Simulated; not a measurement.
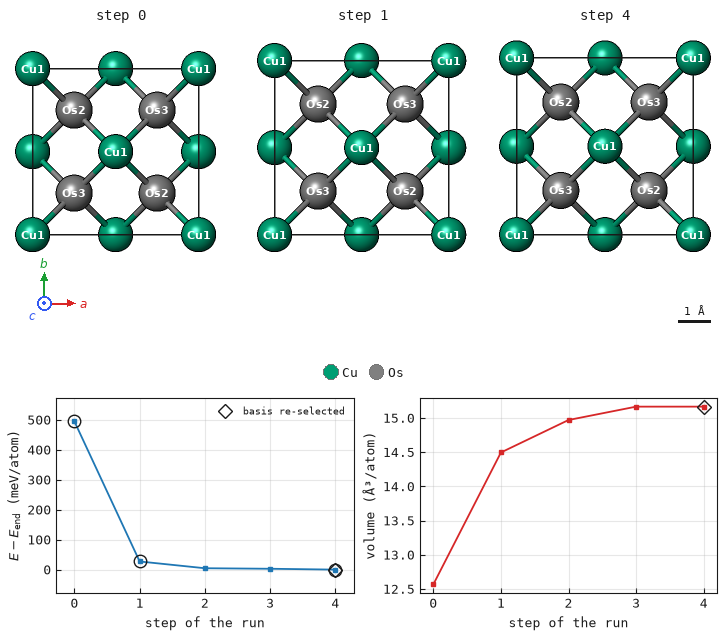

Frames of a relaxation of solid CuOs₂ (a generated structure, set up in Fm-3m) (coarse preliminary run), marked on the history of the run. A ball-and-stick model of the conventional cell (4 times the calculation's cell), seen along the c axis. Lengths and directions refer to the drawn axes.

The calculation used DFT PBE, scalar-relativistic, plane waves, PAW. Settings: plane-wave cutoff 420 eV; k-point mesh 6 × 6 × 6; occupations gaussian; smearing width 0.1 eV; no spin polarisation; cell and atoms relaxed; force threshold 0.04 eV/Å; at most 70 steps.

### What happens along the run?

No atom moves by more than 0.005 Å relative to the cell. Cell: a = b = c 5.323 → 5.667 Å (+6.5 %). Volume +20.7 %. Among the contacts that change: Os2–Os3 2.661 → 2.833 Å, Cu1–Os2 2.305 → 2.454 Å. The space group stays Fm-3m (No. 225). After 3 accepted moves (4 points after the start) the energy has fallen by 495 meV per atom. All forces vanish by symmetry, so only the cell relaxes. Pressure: 72.80 GPa at the start and 0.24 GPa at the end. The SCF was repeated once at an unchanged geometry on a basis and grid sized afresh for the cell, which shifted the energy by 2.9 meV per atom at most. Cost: 3.7 s on 1 thread of Intel(R) Xeon(R) 6975P-C (Granite Rapids), on a shared host, peak memory 0.42 GiB. Energy changes below include the shifts from bases selected anew. From step 0 to 1: volume +15.3 %, energy −467 meV per atom. From step 1 to 4: volume +4.6 %, energy −27.2 meV per atom.

```
step  E − E(0), meV/atom  pressure, GPa  volume, Å³/atom                      note
   0                0.00          72.80           12.567                          
   1             -467.43          12.48           14.496                          
   2             -490.00           3.24           14.971                          
   3             -491.75          -0.13           15.166                          
   4             -494.62           0.24           15.166  same geometry, new basis
```
